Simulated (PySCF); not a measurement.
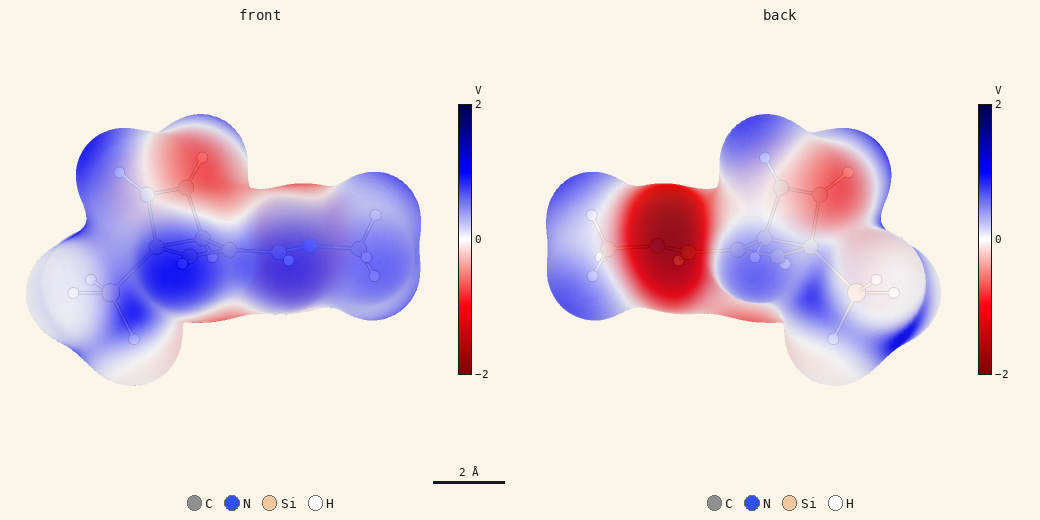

Figure 1: C8H11NSi. The molecular electrostatic potential painted on the density surface at 0.002 e/bohr³, seen from the front and from behind; the colour scale runs from red (negative) to blue (positive).

Geometry: GFN2-xTB.

The calculation used PBE0/pcSseg-1, SCF density, gas phase, non-relativistic in PySCF 2.14.0.

```
atom    x (Å)    y (Å)    z (Å)
   C   3.9201  -0.4554  -0.3096
   N   2.5330  -0.1519  -0.4192
   C   1.7246  -0.5289   0.4764
   C   0.3225  -0.2500   0.3844
   C  -0.7556  -0.5457   1.1303
   C  -1.7273   0.1477   0.2122
  Si  -3.1982  -0.8005  -0.4895
   C  -1.8252   1.6334   0.4928
   C  -0.7700   1.9467  -0.2519
   C  -0.4719   0.5240  -0.6470
   H   4.2169  -1.0204  -1.1951
   H   4.4785   0.4823  -0.3176
   H   4.1793  -1.0277   0.5936
   H   2.0416  -1.0981   1.3676
   H  -0.9105  -1.0508   2.0660
   H  -4.1661  -1.0293   0.5864
   H  -2.7107  -2.0780  -1.0105
   H  -3.8005   0.0022  -1.5535
   H  -2.5035   2.1803   1.1206
   H  -0.2522   2.8562  -0.4921
   H  -0.3337   0.2807  -1.6931
```

Question: Describe the electrostatic potential map.

Answer: The most negative region (about −1.7 V) lies over N2, the most positive (about +1.0 V) over Si7 and H15. N2 is a likely acceptor of a hydrogen bond.

The PBE0/pcSseg-1 NMR shielding run behind this (21 atoms in its input) took 2.1 min on one thread of Arm Neoverse N1, with a peak memory of 1 GiB. The host was shared, so the time is rough.
